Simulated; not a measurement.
# SiWS2N: one candidate of a structure search

Aim: relax a trial structure of SiWS2N and see where it ends.

Method: DFT PBE, scalar-relativistic, plane waves, PAW.

1 further run of the same task is left out (set aside as unsound or not needed).

### Step 1. The structure to begin with

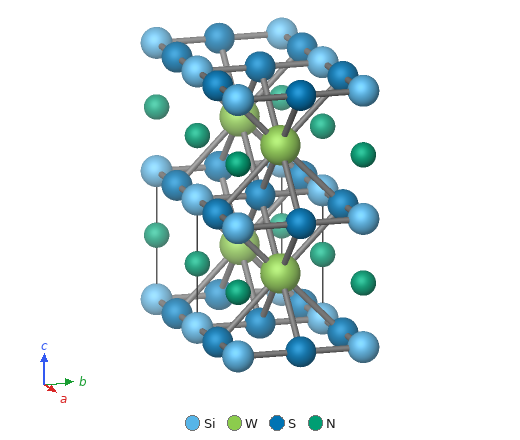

The starting structure, seen slightly off an axis (silicon blue, tungsten green, sulfur blue, nitrogen teal). 2×1×2 cells are drawn. Atoms on the faces are drawn again on the opposite ones.

Structure file:

```
Si W S N
1.0
     4.19332    0.00000    0.00000
     0.00000    4.19332    0.00000
     0.00000    0.00000    4.19332
Si W S N
1 1 2 1
Direct
  0.00000 0.00000 0.00000
  0.50000 0.50000 0.50000
  0.50000 0.00000 0.00000
  0.00000 0.50000 0.00000
  0.00000 0.00000 0.50000
```

Recipe of the guess: ordered mixture on the anion sites of perovskite (P4/mmm, No. 123). Its size is a rough estimate.

### Step 2. The guess as it stands, on a coarse mesh

input.yaml reads:

```yaml
crystal:
  lattice:
    - [4.19331601, 0.0, 0.0]
    - [0.0, 4.19331601, 0.0]
    - [0.0, 0.0, 4.19331601]
  atoms:
    - { symbol: Si, position: [0.0, 0.0, 0.0] }
    - { symbol: W, position: [0.5, 0.5, 0.5] }
    - { symbol: S, position: [0.5, 0.0, 0.0] }
    - { symbol: S, position: [0.0, 0.5, 0.0] }
    - { symbol: "N", position: [0.0, 0.0, 0.5] }
basis:
  ecutwfc: 420
kpoints:
  mp_grid: { grid: [4, 4, 4] }
hamiltonian:
  xc: pbe
scf:
  occupations: { method: gaussian, width: 0.1 }
  lower_state_search: "off"
output:
  forces: true
  stress: true
  eigenvalues: true
```

Launch:

```sh
$ dft run input.yaml --threads 1 --pin off --max-ram 2048MiB --backend cpu --events-out ev --progress --plain --runs-dir out
```

What it wrote, cut to the lines that bear on the results:

```text
Warning: RAYON_NUM_THREADS=1 ignored (pool sized by the plan → 1); use --threads N
[...]
Pseudopotentials: kind: paw
Pseudopotential: Si, paw, valence charge 4, recommended cutoff 420 eV (normal), Si.paw
Pseudopotential: W, paw, valence charge 14, recommended cutoff 420 eV (normal), W.paw
Pseudopotential: S, paw, valence charge 6, recommended cutoff 420 eV (normal), S.paw
Pseudopotential: N, paw, valence charge 5, recommended cutoff 420 eV (normal), N.paw
Functional definition: PBE
[...]
Crystal: 5 atoms, lattice volume = 73.735 Å³
Basis set: ecut = 420 eV, 1419 PW (Γ), exchange–correlation on 60×60×60 points (8 copies of the dense FFT grid, shifted against one another)
Bands: 23, of which v1, the nominal top of the filled ones, is band 18 counted from 1 (17 counted from 0)
Symmetry: 16 space group operations
Space group: P4/mmm (ITA 123), of the structure as read, at distance tolerance 4.2e-5 Å
k-points: 18 of 64
[...]
SCF iter   1: F=—  HF=-13202.338192 eV  |F-HF|=—  |Δ(HF+E_count)|=         —  Δρ=8.39e-3  dr2=4.60e-2  ethr=1.77e-3  ⟨swp⟩=5.7  Hψ=2087  notcnv=0
[...]
SCF iter   6: F=-13202.328419 eV  HF=-13202.328419 eV  |F-HF|=6.00e-10  |Δ(HF+E_count)|=   7.76e-8  Δρ=5.85e-6  dr2=2.78e-8  ethr=2.86e-10  ⟨swp⟩=7.6  Hψ=1822  notcnv=0
[...]
SCF converged after 6 iterations
Free energy (F): -13202.328419 eV
[...]
E sigma→0 (E₀):  -13202.319653 eV
Entropy (-TS):   -0.017531 eV (-3.506 meV/atom)
Fermi energy:    11.711008 eV
[...]
--- Forces (eV/Å), atoms counted from 1 ---
  atom   1  Si    -0.00000000     0.00000000     0.00000000
  atom   2  W     -0.00000000     0.00000000     0.00000000
  atom   3  S      0.00000000     0.00000000     0.00000000
  atom   4  S      0.00000000    -0.00000000     0.00000000
  atom   5  N     -0.00000000     0.00000000     0.00000000
[...]
--- Stress (GPa, compression-positive) ---
        8.464708       0.000000       0.000000
        0.000000       8.464708       0.000000
        0.000000       0.000000     -33.639941
  P = ⅓ Tr σ = -5.5702 GPa (-55.702 kbar)
--- Band table (eV; the first three rows and the last of 18) ---
  k-point 0: bands = ["-63.2717", "-27.3998", "-27.3985", "-27.3985", "-5.6151", "-1.1649", "-0.9405", "3.4270", "3.4270", "4.7810", "8.2201", "9.5434", "9.6567", "9.6567", "10.3028", "10.5686", "10.7958", "10.7958", "10.7986", "10.7986", "10.9441", "11.2241", "13.7332"]
[...]
```

Run time: 4 s. Hardware: 1 thread of Arm Neoverse N1, shared host; peak memory 0.39 GiB.

Read-out: pressure -5.6 GPa, largest force 0.00 eV/Å, gap on this mesh none (metal). The relaxation goes to the converged mesh at once.

### Step 3. Final relaxation

input.yaml reads:

```yaml
crystal:
  lattice:
    - [4.19331601, 0.0, 0.0]
    - [0.0, 4.19331601, 0.0]
    - [0.0, 0.0, 4.19331601]
  atoms:
    - { symbol: Si, position: [0.0, 0.0, 0.0] }
    - { symbol: W, position: [0.5, 0.5, 0.5], spin: 2.31 }
    - { symbol: S, position: [0.5, 0.0, 0.0] }
    - { symbol: S, position: [0.0, 0.5, 0.0] }
    - { symbol: "N", position: [0.0, 0.0, 0.5], spin: -0.45 }
basis:
  ecutwfc: 420
kpoints:
  mp_grid: { grid: [10, 10, 10] }
hamiltonian:
  xc: pbe
scf:
  occupations: { method: gaussian, width: 0.1 }
output:
  forces: true
  stress: true
  eigenvalues: true
  populations: true
magnetization:
  spin_polarized: true
relax:
  adjacent_minimum: "off"
  f_tol: 0.01
  max_steps: 80
  cell: { stress_tol: 0.05 }
```

Launch:

```sh
$ dft run input.yaml --threads 1 --pin off --max-ram 2048MiB --backend cpu --events-out ev --progress --plain --runs-dir out
```

What it wrote:

```text
Warning: RAYON_NUM_THREADS=1 ignored (pool sized by the plan → 1); use --threads N
Engine: dft, aarch64-unknown-linux-gnu
[... 6 set-up lines as earlier in the session ...]
  parameter kappa = 0.804
  parameter beta = 0.06672455060314922
  exchange = pbe_x(kappa = kappa, mu = beta*pi^2/3)
  correlation = pbe_c(beta = beta)
Crystal: 5 atoms, lattice volume = 73.735 Å³
Basis set: ecut = 420 eV, 1419 PW (Γ), exchange–correlation on 60×60×60 points (8 copies of the dense FFT grid, shifted against one another)
Bands: 24, of which v1, the nominal top of the filled ones, is band 18 counted from 1 (17 counted from 0)
[... 2 set-up lines as earlier in the session ...]
Magnetic group: BNS 123.339 (UNI 999), of the structure as read, at distance tolerance 4.2e-5 Å
k-points: 126 of 1000
Non-local potential: Si, projectors of the file, l = 0: 2, l = 1: 2, l = 2: 2
Non-local potential: W, projectors of the file, l = 0: 3, l = 1: 2, l = 2: 2, l = 3: 1
Non-local potential: S, projectors of the file, l = 0: 2, l = 1: 2, l = 2: 2
Non-local potential: N, projectors of the file, l = 0: 2, l = 1: 2, l = 2: 1
PAW form: soft (Blöchl's): semilocal exchange-correlation on the pseudo side does not see the compensation charge
PAW one-centre angular grid: Si, 110 points (default); XC on 64 Gauss nodes
PAW one-centre angular grid: W, 590 points (default); XC on 64 Gauss nodes
PAW one-centre angular grid: S, 110 points (default); XC on 64 Gauss nodes
PAW one-centre angular grid: N, 110 points (default); XC on 64 Gauss nodes
Initial density: superposition of atomic densities (chi_scale 0.1, normalization cell, long waves kept (reshape's long-wave potential 0.04 eV rms))
Starting moments: Σ|m| = 2.76 μB on 2 of 5 sites
Initial wavefunctions: pseudopotential atomic-orbital guess
Functional: x = pbe(κ = 0.804, μ = 0.2195149727645171), c = pbe(β = 0.06672455060314922)
SCF iter   1: F=—  HF=-13202.019810 eV  |F-HF|=—  |Δ(HF+E_count)|=         —  Δρ=2.74e-2 (↑2.74e-2 ↓2.41e-2)  dr2=3.70e0  dr2_m=2.94e-2  M=1.795 μB ∫|m|=2.721 μB  β_m=0.30  ethr=3.10e-3  ⟨swp⟩=5.9  Hψ=30536  notcnv=0
Mixer restart at iter 1: flushing history
preconditioner: auto → Kerker (q_TF=auto, 2.410 Å⁻¹)  [metal: Δε(μ)=0.004 eV  Ē_g=8.882 eV  σ=0.100 eV  W_gap=0.02  n_scr=18 (ndim 8)  ℏωp=22.5 eV  f_vac=0.000  D(μ)=3.08/eV (n_scr^D=26)]
spin=Collinear: Kerker preconditioning applied to the charge; magnetization (m = ρ↑ − ρ↓) channel mixes plain (no charge-response kernel on spin).
SCF iter   2: F=—  HF=-13202.055632 eV  |F-HF|=—  |Δ(HF+E_count)|=   3.58e-2  Δρ=1.93e-2 (↑1.93e-2 ↓1.80e-2)  dr2=1.90e0  dr2_m=1.50e-2  M=1.803 μB ∫|m|=2.743 μB  β_m=0.65  ethr=3.10e-3  ⟨swp⟩=2.0  Hψ=9304  notcnv=0  defer=187
SCF iter   3: F=—  HF=-13202.409937 eV  |F-HF|=—  |Δ(HF+E_count)|=   3.54e-1  Δρ=5.96e-3 (↑5.96e-3 ↓4.98e-3)  dr2=8.20e-2  dr2_m=3.63e-3  M=1.845 μB ∫|m|=2.873 μB  β_m=0.77  ethr=3.10e-3  ⟨swp⟩=3.0  Hψ=11024  notcnv=0  defer=295
SCF iter   4: F=—  HF=-13202.479931 eV  |F-HF|=—  |Δ(HF+E_count)|=         —  Δρ=6.18e-3 (↑6.18e-3 ↓3.89e-3)  dr2=1.59e-2  dr2_m=1.50e-2  M=2.018 μB ∫|m|=3.188 μB  β_m=0.77  ethr=2.34e-4  ⟨swp⟩=2.9  Hψ=12617  notcnv=0  defer=278
Mixer restart at iter 4: flushing history
SCF iter   5: F=—  HF=-13202.491007 eV  |F-HF|=—  |Δ(HF+E_count)|=   1.11e-2  Δρ=3.52e-3 (↑3.52e-3 ↓2.03e-3)  dr2=5.31e-3  dr2_m=4.67e-3  M=2.075 μB ∫|m|=3.311 μB  β_m=0.88  ethr=4.54e-5  ⟨swp⟩=2.0  Hψ=9170  notcnv=0  defer=283
SCF iter   6: F=—  HF=-13202.493201 eV  |F-HF|=—  |Δ(HF+E_count)|=   2.19e-3  Δρ=9.48e-4 (↑4.98e-4 ↓9.48e-4)  dr2=9.47e-4  dr2_m=1.92e-4  M=2.143 μB ∫|m|=3.456 μB  β_m=0.94  ethr=1.52e-5  ⟨swp⟩=2.0  Hψ=10489  notcnv=0  defer=289
SCF iter   7: F=—  HF=-13202.494509 eV  |F-HF|=—  |Δ(HF+E_count)|=   1.31e-3  Δρ=5.18e-4 (↑2.02e-4 ↓5.18e-4)  dr2=4.57e-4  dr2_m=6.28e-5  M=2.153 μB ∫|m|=3.471 μB  β_m=0.97  ethr=2.71e-6  ⟨swp⟩=2.4  Hψ=10020  notcnv=0  defer=289
SCF iter   8: F=—  HF=-13202.494553 eV  |F-HF|=—  |Δ(HF+E_count)|=   4.38e-5  Δρ=2.19e-4 (↑1.34e-4 ↓2.19e-4)  dr2=2.51e-5  dr2_m=1.51e-5  M=2.162 μB ∫|m|=3.491 μB  β_m=0.98  ethr=1.31e-6  ⟨swp⟩=2.5  Hψ=9365  notcnv=0  defer=289
SCF iter   9: F=—  HF=-13202.494559 eV  |F-HF|=—  |Δ(HF+E_count)|=   6.07e-6  Δρ=5.11e-5 (↑5.11e-5 ↓4.23e-5)  dr2=1.22e-5  dr2_m=1.20e-7  M=2.166 μB ∫|m|=3.502 μB  β_m=0.99  ethr=7.18e-8  ⟨swp⟩=2.0  Hψ=9911  notcnv=0  defer=289
SCF iter  10: F=—  HF=-13202.494563 eV  |F-HF|=—  |Δ(HF+E_count)|=   3.64e-6  Δρ=1.23e-5 (↑1.23e-5 ↓8.56e-6)  dr2=3.90e-7  dr2_m=7.22e-9  M=2.166 μB ∫|m|=3.501 μB  β_m=0.99  ethr=3.48e-8  ⟨swp⟩=2.3  Hψ=8659  notcnv=0  defer=289
SCF iter  11: F=—  HF=-13202.494563 eV  |F-HF|=—  |Δ(HF+E_count)|=   1.53e-7  Δρ=2.33e-6 (↑1.96e-6 ↓2.33e-6)  dr2=1.31e-8  dr2_m=1.52e-9  M=2.166 μB ∫|m|=3.501 μB  β_m=1.00  ethr=1.11e-9  ⟨swp⟩=2.0  Hψ=9024  notcnv=0  defer=289
SCF iter  12: F=-13202.494563 eV  HF=-13202.494563 eV  |F-HF|=1.90e-9  |Δ(HF+E_count)|=   2.19e-9  Δρ=8.77e-7 (↑8.77e-7 ↓7.24e-7)  dr2=2.50e-9  dr2_m=3.86e-11  M=2.166 μB ∫|m|=3.501 μB  ethr=3.75e-11  ⟨swp⟩=6.4  Hψ=23111  notcnv=0
the search or the solves at the SCF's close seem to have found levels that the self-consistency loop had missed (the run counts 1). By its estimate they hold under 1e-12 electrons; where the run keeps them, the occupations were computed again with them
SCF 1 converged in 12 iterations: F = -13202.494563 eV  dr2 = 2.50e-9
relax step   1: F+E_penalty+E_count = -13202.49456299 eV  Δ(F+E_penalty+E_count) = +0.000e0 eV  max|allowed force component| = 5.561e-30 eV/Å  Δτ_max = 0.0000 Å  P = -1.435 GPa  Ω = 73.735 Å³  (12 SCF iters, dr2 threshold 1.00e-7 eV, accepted)
[... from here on, the SCF cycles and remarks between the steps are left out ...]
relax step   2: F+E_penalty+E_count = -13203.27212104 eV  Δ(F+E_penalty+E_count) = -7.776e-1 eV  max|allowed force component| = 3.313e-28 eV/Å  Δτ_max = 0.0000 Å  P = -2.638 GPa  Ω = 72.652 Å³  energy of the carried Pulay correction = +7.304e-4 eV  (9 SCF iters, dr2 threshold 5.00e-7 eV, accepted)
relax step   3: F+E_penalty+E_count = -13203.87371850 eV  Δ(F+E_penalty+E_count) = -6.016e-1 eV  max|allowed force component| = 4.402e-29 eV/Å  Δτ_max = 0.0000 Å  P = -0.855 GPa  Ω = 70.588 Å³  energy of the carried Pulay correction = +2.450e-3 eV  (9 SCF iters, dr2 threshold 5.00e-7 eV, accepted)
relax step   4: F+E_penalty+E_count = -13204.49867782 eV  Δ(F+E_penalty+E_count) = -6.250e-1 eV  max|allowed force component| = 9.940e-29 eV/Å  Δτ_max = 0.0000 Å  P = -2.346 GPa  Ω = 70.346 Å³  energy of the carried Pulay correction = +2.375e-3 eV  (11 SCF iters, dr2 threshold 5.00e-7 eV, accepted)
relax step   5: F+E_penalty+E_count = -13204.92937395 eV  Δ(F+E_penalty+E_count) = -4.307e-1 eV  max|allowed force component| = 2.019e-29 eV/Å  Δτ_max = 0.0000 Å  P = +4.120 GPa  Ω = 67.902 Å³  energy of the carried Pulay correction = +4.554e-3 eV  (10 SCF iters, dr2 threshold 5.00e-7 eV, accepted)
relax step   6: F+E_penalty+E_count = -13205.19777036 eV  Δ(F+E_penalty+E_count) = -2.684e-1 eV  max|allowed force component| = 1.262e-30 eV/Å  Δτ_max = 0.0000 Å  P = +6.800 GPa  Ω = 69.224 Å³  energy of the carried Pulay correction = +2.882e-3 eV  (9 SCF iters, dr2 threshold 5.00e-7 eV, accepted)
relax step   7: F+E_penalty+E_count = -13205.26017697 eV  Δ(F+E_penalty+E_count) = -6.241e-2 eV  max|allowed force component| = 2.509e-29 eV/Å  Δτ_max = 0.0000 Å  P = +1.822 GPa  Ω = 70.869 Å³  energy of the carried Pulay correction = +1.318e-3 eV  (8 SCF iters, dr2 threshold 5.00e-7 eV, accepted)
relax step   8: F+E_penalty+E_count = -13205.26391370 eV  Δ(F+E_penalty+E_count) = -3.737e-3 eV  max|allowed force component| = 1.407e-28 eV/Å  Δτ_max = 0.0000 Å  P = -0.186 GPa  Ω = 71.989 Å³  energy of the carried Pulay correction = +2.182e-4 eV  (8 SCF iters, dr2 threshold 5.00e-7 eV, accepted)
relax step   9: F+E_penalty+E_count = -13205.26452509 eV  Δ(F+E_penalty+E_count) = -6.114e-4 eV  max|allowed force component| = 5.522e-30 eV/Å  Δτ_max = 0.0000 Å  P = +0.006 GPa  Ω = 71.818 Å³  energy of the carried Pulay correction = +3.909e-4 eV  (6 SCF iters, dr2 threshold 5.00e-7 eV, accepted)
relax step  10: F+E_penalty+E_count = -13205.30400579 eV  Δ(F+E_penalty+E_count) = -3.948e-2 eV  max|allowed force component| = 5.364e-30 eV/Å  Δτ_max = 0.0000 Å  P = +0.607 GPa  Ω = 71.818 Å³  stress off target by 9.18e-1 GPa  SCF on the basis re-selected at this cell (its energy is not comparable with the rows above)  (11 SCF iters)
relax step  11: F+E_penalty+E_count = -13205.30500146 eV  Δ(F+E_penalty+E_count) = -9.957e-4 eV  max|allowed force component| = 3.534e-29 eV/Å  Δτ_max = 0.0000 Å  P = +0.042 GPa  Ω = 72.228 Å³  energy of the carried Pulay correction = -4.071e-4 eV  (6 SCF iters, dr2 threshold 5.00e-7 eV, accepted)
relax step  12: F+E_penalty+E_count = -13205.30497901 eV  Δ(F+E_penalty+E_count) = +2.244e-5 eV  max|allowed force component| = 5.250e-29 eV/Å  Δτ_max = 0.0000 Å  P = +0.002 GPa  Ω = 72.258 Å³  energy of the carried Pulay correction = -4.376e-4 eV  (6 SCF iters, dr2 threshold 1.10e-8 eV, accepted)
relax step  13: F+E_penalty+E_count = -13205.30542248 eV  Δ(F+E_penalty+E_count) = -4.435e-4 eV  max|allowed force component| = 5.270e-29 eV/Å  Δτ_max = 0.0000 Å  P = +0.011 GPa  Ω = 72.258 Å³  stress off target by 1.53e-2 GPa  SCF on the basis re-selected at this cell (its energy is not comparable with the rows above)  (8 SCF iters)
basis re-selected at this cell: Δ(F+E_penalty+E_count) = -4.435e-4 eV, ΔP = +0.009 GPa vs the last step (what re-selecting the basis moved, of the pressure what is left beyond the Pulay correction that the steps carried, after the strain that the cell walked since its last selection, with what the two solves' SCF thresholds leave and, on support functions, any second-order correction that the steps lacked; it is no measure of the basis error at this ecutwfc). This SCF's stress stands 1.53e-2 GPa from its target on what of the cell is left free (relax.cell.stress_tol is 5.00e-2 GPa) and its largest allowed force component is 5.27e-29 eV/Å (relax.f_tol is 1.00e-2 eV/Å): within both
SCF converged after 8 iterations
Magnetization: 2.2271 μB (18.6136 up, 16.3864 down)
Absolute magnetization: 2.5545 μB (∫|ρ↑−ρ↓|, with the PAW one-centre terms)
Spin contamination: 0.0680 ħ² per cell (⟨S²⟩ above its minimum at these occupations)
Per-site moments (μB) at R_I (Å): [(0.007549866745289337, 0.6673504127543336), (1.711458838821677, 1.1812457728608852), (-0.05896658296675709, 0.9746717408945076), (-0.05896658296675692, 0.9746717408945076), (0.05838737419370345, 0.6673504127543336)]
Free energy (F): -13205.305422 eV
Harris-Foulkes:  -13205.305422 eV  (|F-HF|=5.46e-11)
Internal energy: -13205.295421 eV  (E = F + TS)
E sigma→0 (E₀):  -13205.300422 eV
Entropy (-TS):   -0.010002 eV (-2.000 meV/atom)
Fermi energy:    11.785171 eV
--- Per-component energies (eV) ---
  E_band       = -135.129842
  E_kinetic    = 840.061578
  E_local      = -1302.000548  (includes V_loc(G=0)·N_el)
  E_nonlocal   = 131.618232
  E_hartree    = 444.612617
  E_xc         = -575.476964
  E_vxc        = -535.876327  (∫ρ·V_xc dr)
  E_paw        = -10404.327977  (= ΣΔE_a)
  E_vpaw       = -158.158146  (= ΣTr[D̂ρ^β])
  E_aug_tail   = 0.000045  (compensation charges beyond the density's cutoff)
  E_ewald      = -2339.782404
  E_smearing   = -0.010002  (= −TS)
  E_closure    = -0.000000  (closes the sum)
  Σ components = -13205.305422   (vs F -13205.305422, Δ=0.00e0)
--- Forces (eV/Å), atoms counted from 1 ---
  atom   1  Si     0.00000000     0.00000000     0.00000000
  atom   2  W     -0.00000000    -0.00000000     0.00000000
  atom   3  S      0.00000000     0.00000000     0.00000000
  atom   4  S     -0.00000000     0.00000000     0.00000000
  atom   5  N      0.00000000     0.00000000     0.00000000
  max |Σ_I F_I| component: 6.78e-29 eV/Å
--- Stress (GPa, compression-positive) ---
        0.015295       0.000000       0.000000
        0.000000       0.015295       0.000000
        0.000000       0.000000       0.002984
  P = ⅓ Tr σ = 0.0112 GPa (0.112 kbar)
--- Band table (eV; the first three rows and the last of 252) ---
  k-point 0 ↑: bands = ["-63.2716", "-27.6487", "-27.6487", "-27.3777", "-5.5051", "-1.4083", "-1.3398", "4.0965", "4.0965", "5.1345", "8.5610", "8.6260", "8.6260", "9.8399", "10.7471", "10.9551", "11.3475", "11.3856", "11.3856", "11.6111", "12.2292", "12.2292", "13.8100", "17.5363"]
  k-point 1 ↑: bands = ["-63.2711", "-27.6471", "-27.6471", "-27.3936", "-5.3974", "-1.4143", "-1.2684", "4.1759", "4.1759", "4.7898", "8.4488", "8.4488", "8.8167", "9.9006", "9.9098", "10.2175", "11.5077", "11.5077", "11.7528", "12.1103", "12.1103", "12.4856", "14.1640", "17.4261"]
  k-point 2 ↑: bands = ["-63.2696", "-27.6430", "-27.6430", "-27.4347", "-5.0804", "-1.4875", "-1.0697", "4.1133", "4.3974", "4.3974", "8.0978", "8.0978", "8.5173", "8.9011", "9.7890", "10.1040", "11.0588", "11.0588", "12.4966", "12.4966", "12.8874", "13.1699", "14.8243", "17.1149"]
  k-point 125 ↓: bands = ["-62.4336", "-26.6274", "-26.3980", "-26.3980", "-3.1971", "-1.5499", "-1.5499", "0.5871", "6.0058", "6.0058", "6.3507", "9.1715", "9.5514", "10.4797", "11.2667", "11.2667", "11.3953", "11.8614", "11.8614", "11.9035", "12.4852", "14.1382", "14.1382", "15.4126"]
--- Relaxed structure (11 steps of the walk, 11 accepted, 2 SCFs on fresh bases) ---
  F+E_penalty+E_count = -13205.30542248 eV   max|allowed force component| = 5.270e-29 eV/Å   (the final SCF, on the basis selected at the relaxed cell)
  cell:  # Å, volume = 72.2585 Å³
    - [4.72568116797337, -2.5037089277034066e-33, 0.0]
    - [-2.5037089277034066e-33, 4.725681167973371, 0.0]
    - [0.0, 0.0, 3.235638364869497]
  atoms:
    - { symbol: Si, position: [-4.4959761084708176e-35, 5.041377839107341e-36, 0.0] }
    - { symbol: W, position: [0.5, 0.5000000000000001, 0.5000000000000001] }
    - { symbol: S, position: [0.5, 1.7599970320869409e-35, 0.0] }
    - { symbol: S, position: [1.221592231547398e-34, 0.5000000000000001, 0.0] }
    - { symbol: N, position: [-1.354713311854076e-34, 3.875222822943722e-36, 0.5000000000000001] }
--- Löwdin populations: 5 sites ---
  site symbol       q [e]    m [muB]
     0     Si      2.9732     0.0329
     1      W     13.3513     2.2674
     2      S      6.2035    -0.1024
     3      S      6.2035    -0.1024
     4      N      5.8603     0.0824
  spilling = 0.011664 (of n_electrons = 35.000000)
```

Wall time 13 min (1 thread of Arm Neoverse N1, shared host); peak memory 0.66 GiB.

Step by step:

```csv
step,E - E(step 1) (eV/cell),largest force component (eV/Å),pressure (GPa),volume (Å³)
1,0.0000,0.0000,-1.44,73.73
2,-0.7776,0.0000,-2.64,72.65
3,-1.3792,0.0000,-0.86,70.59
4,-2.0041,0.0000,-2.35,70.35
5,-2.4348,0.0000,4.12,67.90
6,-2.7032,0.0000,6.80,69.22
7,-2.7656,0.0000,1.82,70.87
8,-2.7694,0.0000,-0.19,71.99
9,-2.7700,0.0000,0.01,71.82
10,-2.8094,0.0000,0.61,71.82
11,-2.8104,0.0000,0.04,72.23
12,-2.8104,0.0000,0.00,72.26
13,-2.8109,0.0000,0.01,72.26
```

Step 1 is the start. Steps 10, 13 each repeat the geometry before them on a plane-wave basis chosen anew, so the energy can jump there without any move.

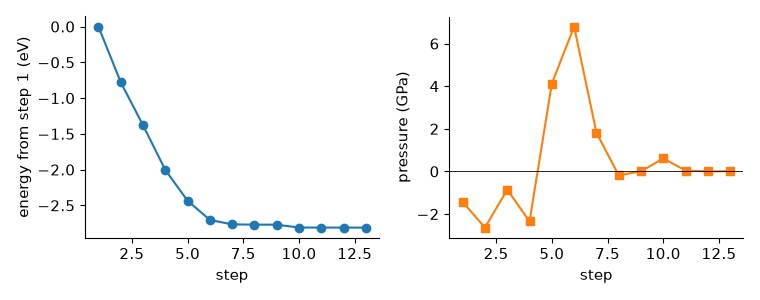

Energy and pressure along the relaxation.

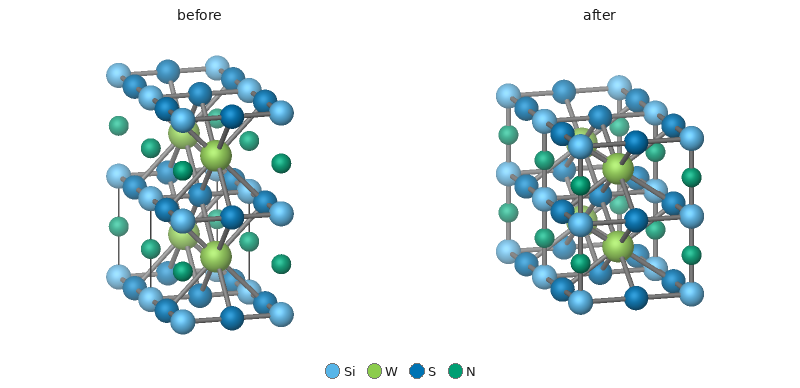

The structure before (left) and after (right) the relaxation, drawn at the same scale.

|  | before | after | change |
| --- | --- | --- | --- |
| a (Å) | 4.193 | 4.726 | +12.7 % |
| b (Å) | 4.193 | 4.726 | +12.7 % |
| c (Å) | 4.193 | 3.236 | -22.8 % |
| volume (Å³/atom) | 14.75 | 14.45 | -2.0 % |
| shortest distance (Å) | 2.097 | 1.618 | -22.8 % |
| space group (0.01 Å) | P4/mmm | P4/mmm | same |

The run keeps the 16 symmetry operations of the start, so it could not have lowered the symmetry.

Site by site:

```tsv
atom	moment in the atom's sphere (μB)	Löwdin electrons
Si1	0.01	2.97
W2	1.71	13.35
S3	-0.06	6.20
S4	-0.06	6.20
N5	0.06	5.86
```

The Löwdin counts miss 0.41 of the 35 electrons, which the atomic orbitals do not span, so they are no charges.

(Continued in part 2 of 2.)
